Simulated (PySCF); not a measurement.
## Electronic structure of C$_{8}$H$_{14}$Sn (SMILES C=[CH][Sn]([CH]=C)([CH]=C)[CH2]C) in real space

The calculation's input:

```
{"job": {"kind": "uv", "xc": "CAM-B3LYP", "basis": "def2-SVPD", "ip": false, "nstates": 10}, "charge": 0, "multiplicity": 1}
Sn    -0.087829     0.020530     0.078843
C     -0.055862     0.061142     2.241715
C      0.650905    -1.146719     2.843742
H     -1.098845     0.127010     2.590966
H      0.440826     0.998306     2.540434
H      0.666121    -1.105890     3.945849
H      0.158233    -2.092106     2.564350
H      1.699452    -1.214279     2.510596
C      1.922952     0.011838    -0.666358
C      2.497812     1.074619    -1.237193
H      2.507470    -0.913439    -0.578568
H      1.968122     2.026452    -1.362534
H      3.529335     1.047186    -1.611249
C     -1.101092     1.720559    -0.740750
C     -0.994791     2.083479    -2.023475
H     -1.745417     2.318670    -0.083403
H     -0.367429     1.536033    -2.736870
H     -1.529286     2.952263    -2.428562
C     -1.098247    -1.743997    -0.603934
C     -2.151748    -1.696005    -1.424591
H     -0.737238    -2.726637    -0.272623
H     -2.554882    -0.745863    -1.795498
H     -2.661292    -2.603493    -1.772657
```

Run with:

```sh
OMP_NUM_THREADS=1 python probes_run.py task.json out
```

Geometry: PBE0-D3(BJ)/def2-SVP; core potentials replace the inner electrons of Sn.

Computed with PySCF, CAM-B3LYP/def2-SVPD, SCF density, gas phase, scalar-relativistic core potentials on the heavy atoms.

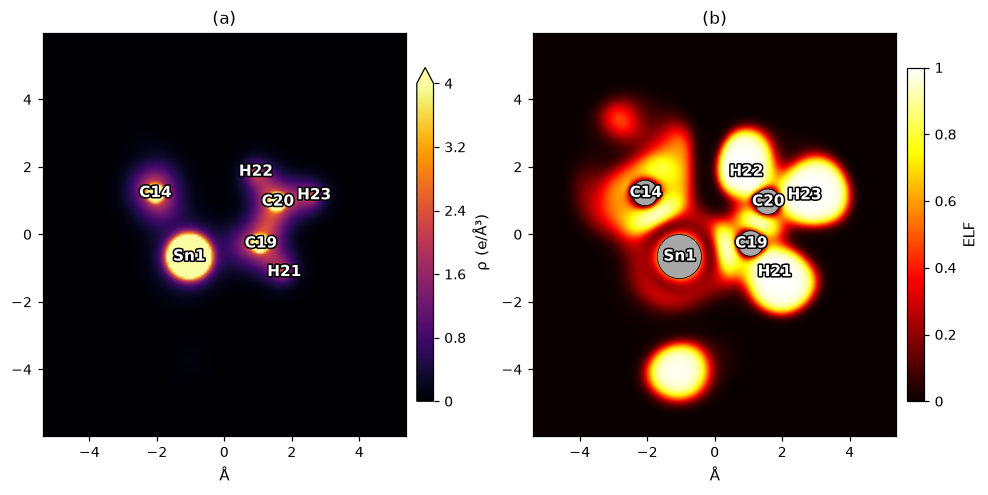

Figure 1. (a) electron density; (b) electron localisation function on the plane of atoms Sn1, C19 and H21. Grey discs cover the atomic cores in the ELF map.

> Read the bonding off the picture.

The section cuts through Sn, C and H sites.
C–C (1.34 Å): ρ at the midpoint is about 2.3 e/Å³; the ELF peaks at about 0.95 between the atoms: a short, multiple covalent bond.
C–Sn (2.14 Å): ρ is about 0.7 e/Å³ halfway; the ELF peaks at about 0.95 in the valence shell of C, 0.7 Å from its nucleus, and drops to about 0.15 between the two atoms.
C–H (1.10 Å): the density is about 1.9 e/Å³ at the midpoint; the ELF climbs to about 1 towards the hydrogen, as it does in any bond to H: a covalent bond by its length.

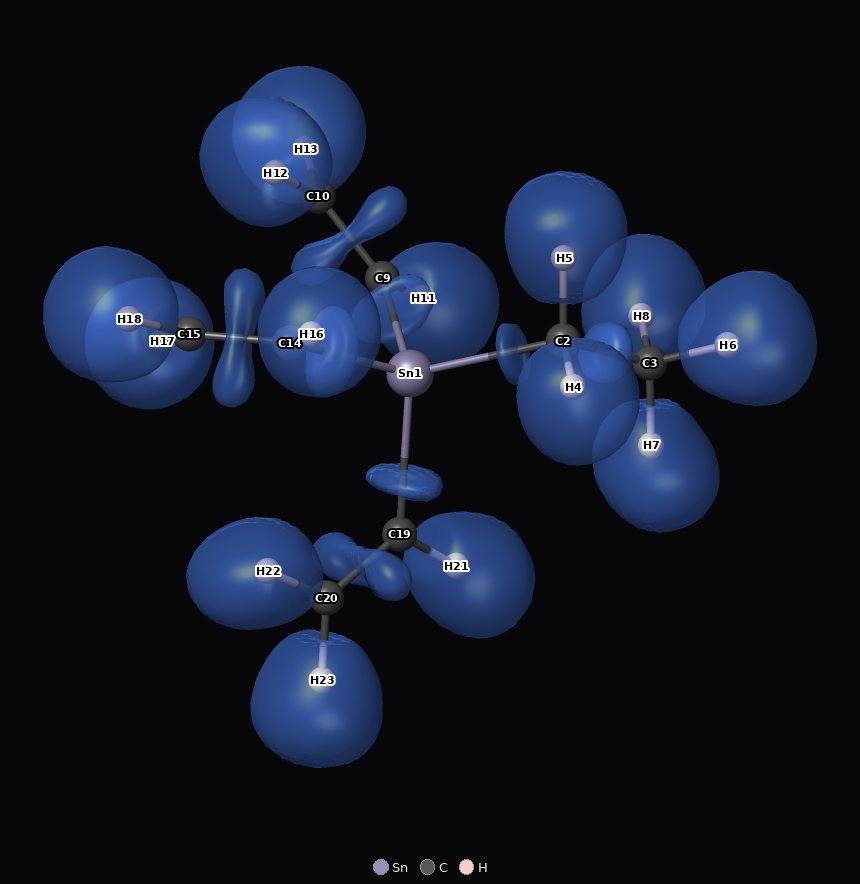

Figure 2. Isosurface of the electron localisation function at 0.85 (blue), seen at a tilt. Core shells and regions of very low density are left out.

> What do the ELF domains correspond to?

The ELF exceeds this value in four regions between bonded C–C atoms (shared pairs), 14 regions around hydrogen nuclei and four lobes of the valence shell of C pointing towards Sn (polar bonds).

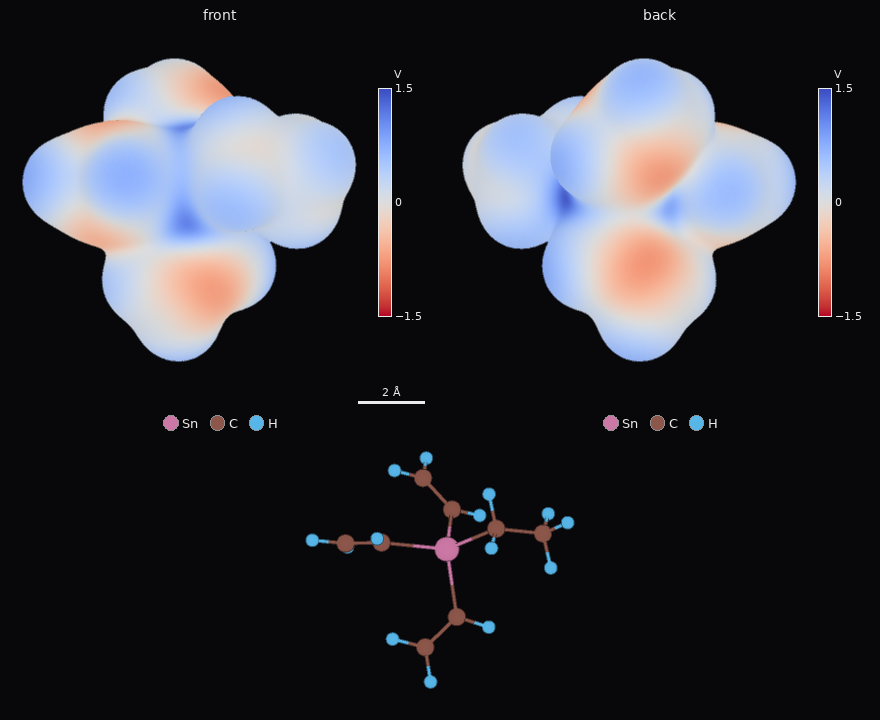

Figure 3. The electrostatic potential painted on the density surface at 0.002 e/bohr³, seen from the front and from behind; red is negative and blue positive. The bare structure is drawn below in the same view.

> Where is the surface potential most negative and most positive?

The most negative region (about −0.7 V) lies over the π face of C9, C10, C19 and C20, the most positive (about +1.1 V) over Sn1.

> How polar is the molecule by this calculation?

Its dipole moment is 0.32 D.

Time and hardware: a run of the TDDFT CAM-B3LYP/def2-SVPD calculation behind this (23 atoms in its input) needed 3 min of wall time on one thread of Arm Neoverse V1, with a peak memory of 1.8 GiB. The host was shared with other jobs, which can slow a run.
